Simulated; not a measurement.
# C$_{10}$H$_{22}$O (SMILES CCCCCCCCCCO): what the fields show

Input

```
crystal:
  periodic: [false, false, false]
  atoms:
    - {symbol: C, position_ang: [0.136880, -0.113841, 3.344371]}
    - {symbol: C, position_ang: [-0.558537, 1.185331, 2.969573]}
    - {symbol: C, position_ang: [-0.881465, 1.303659, 1.485568]}
    - {symbol: C, position_ang: [-1.928633, 0.313649, 0.997966]}
    - {symbol: C, position_ang: [-2.297298, 0.475472, -0.472768]}
    - {symbol: C, position_ang: [-1.144720, 0.279059, -1.451298]}
    - {symbol: C, position_ang: [-0.518832, -1.105710, -1.394123]}
    - {symbol: C, position_ang: [0.578213, -1.334504, -2.428606]}
    - {symbol: C, position_ang: [1.779819, -0.403493, -2.310265]}
    - {symbol: C, position_ang: [2.503162, -0.509375, -0.981860]}
    - {symbol: O, position_ang: [3.619696, 0.350833, -0.893711]}
    - {symbol: H, position_ang: [1.064102, -0.237535, 2.776509]}
    - {symbol: H, position_ang: [0.395176, -0.133284, 4.405631]}
    - {symbol: H, position_ang: [-0.491779, -0.984996, 3.145992]}
    - {symbol: H, position_ang: [0.078502, 2.026796, 3.260741]}
    - {symbol: H, position_ang: [-1.483064, 1.288857, 3.550086]}
    - {symbol: H, position_ang: [0.046867, 1.180989, 0.915342]}
    - {symbol: H, position_ang: [-1.233005, 2.320128, 1.271889]}
    - {symbol: H, position_ang: [-1.588060, -0.710590, 1.178971]}
    - {symbol: H, position_ang: [-2.835417, 0.435876, 1.602090]}
    - {symbol: H, position_ang: [-3.095776, -0.234625, -0.718011]}
    - {symbol: H, position_ang: [-2.721605, 1.474931, -0.623605]}
    - {symbol: H, position_ang: [-0.380848, 1.042054, -1.271187]}
    - {symbol: H, position_ang: [-1.510603, 0.460001, -2.469001]}
    - {symbol: H, position_ang: [-0.121269, -1.293711, -0.391544]}
    - {symbol: H, position_ang: [-1.304226, -1.855656, -1.545049]}
    - {symbol: H, position_ang: [0.150118, -1.228543, -3.431594]}
    - {symbol: H, position_ang: [0.923858, -2.372186, -2.354967]}
    - {symbol: H, position_ang: [2.489069, -0.642042, -3.113280]}
    - {symbol: H, position_ang: [1.482062, 0.637968, -2.464957]}
    - {symbol: H, position_ang: [1.845640, -0.215280, -0.160556]}
    - {symbol: H, position_ang: [2.795360, -1.555032, -0.799781]}
    - {symbol: H, position_ang: [4.206621, 0.154775, -1.628546]}
basis:
  gaussian: {orbitals: def2-TZVPP}
hamiltonian: {xc: pbe0, dispersion: d4}
output: {orbitals: {seedname: orbitals}}
```

Run with:

```sh
dft run in.yaml --threads 10 --pin off --events-out ev --progress --plain --max-ram 110592MiB --backend cuda --devices 0, --max-vram 75GiB
```

Geometry: PBE0-D4/def2-TZVP.

Computed with RKS PBE0-D4/def2-TZVPP.

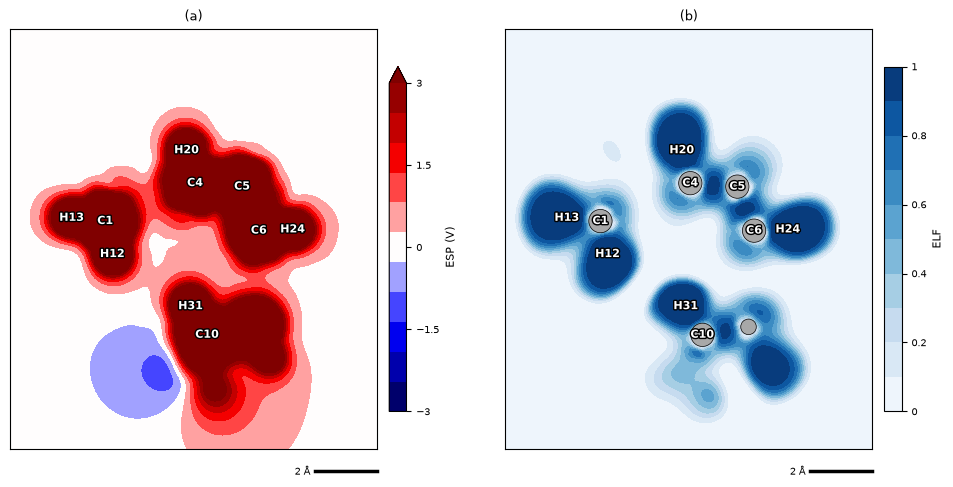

Figure 1. (a) molecular electrostatic potential; (b) electron localisation function on the plane of atoms C5, C4 and H20. Grey discs cover the atomic cores in the ELF map.

### Describe what can be read from this map.

The section cuts through C and H sites. C–C (1.52 Å): the ELF peaks at about 0.95 between the atoms; a covalent bond. C–H (1.09 Å): the ELF climbs to about 1 towards the hydrogen, as it does in any bond to H (an ordinary covalent bond to hydrogen). In this plane, outside the dense part of the molecule, the potential is most negative (−1.1 V) near O11, which lies off the plane.

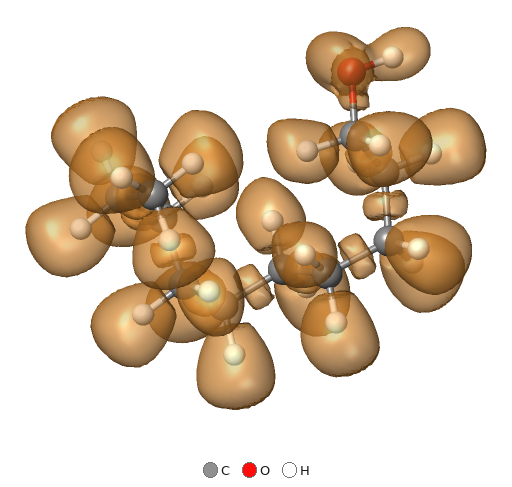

Figure 2. Isosurface of the ELF at 0.75 (orange), seen at a tilt. Core shells and regions of very low density are left out.

### What do the ELF domains correspond to?

The ELF exceeds this value in nine regions between bonded C–C atoms (shared pairs), 21 regions around hydrogen nuclei and one joined region spread over several atoms (H, O), in which their bonds and any lone pairs are merged. Profiles from the grid: C–O (1.41 Å): the ELF peaks at about 0.90 between the atoms; a polar covalent bond.

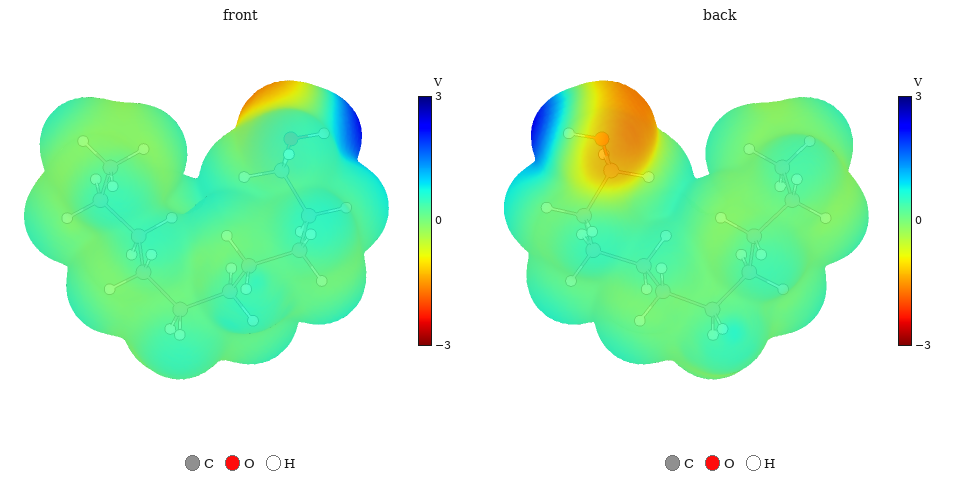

Figure 3. The molecular electrostatic potential painted on the density surface at 0.002 e/bohr³, seen from the front and from behind; the colour scale runs from red (negative) to blue (positive).

### Where is the surface potential most negative and most positive?

The most negative region (about −1.6 V) lies over O11, the most positive (about +2.1 V) over H33. O11 is a likely acceptor of a hydrogen bond.

Cost: the PBE0-D4/def2-TZVPP single point behind this (33 atoms in its input) needed 2.3 s of wall time on one NVIDIA H100 GPU, with 10 threads of AMD EPYC 7R13. The host was shared, and the program was a development build.
